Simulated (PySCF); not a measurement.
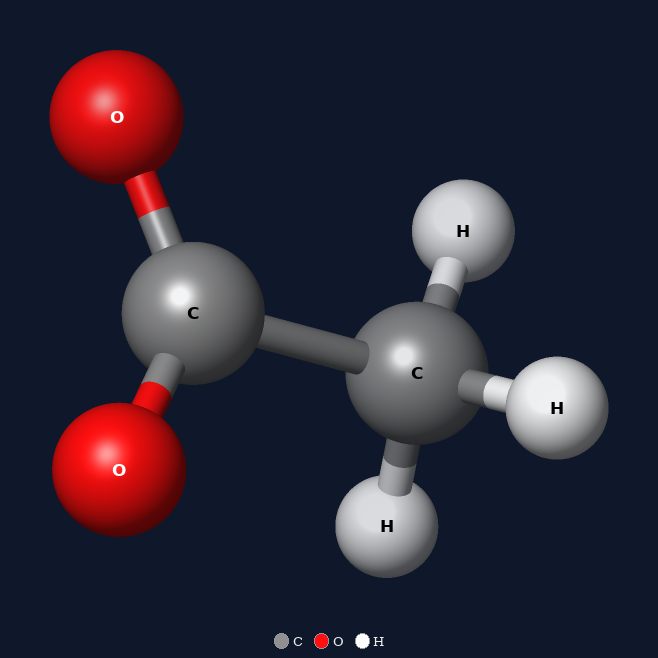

State: charge −1, singlet. The geometry was computed by an optimisation with GFN2-xTB. No frequency run is at hand to confirm it as a minimum. Level of theory: B3LYP/def2-SVPD, gas phase (PySCF 2.14.0).

Computed properties:

The species is C2H3O2(-) (`CC(=O)[O-]`).
- HOMO energy (Kohn–Sham orbital): −1.02 eV
- mean static polarisability: 44.2 bohr³

Timing: the TDDFT B3LYP/def2-SVPD run behind this (7 atoms in its input) took 4.5 s on one thread (processor not recorded).
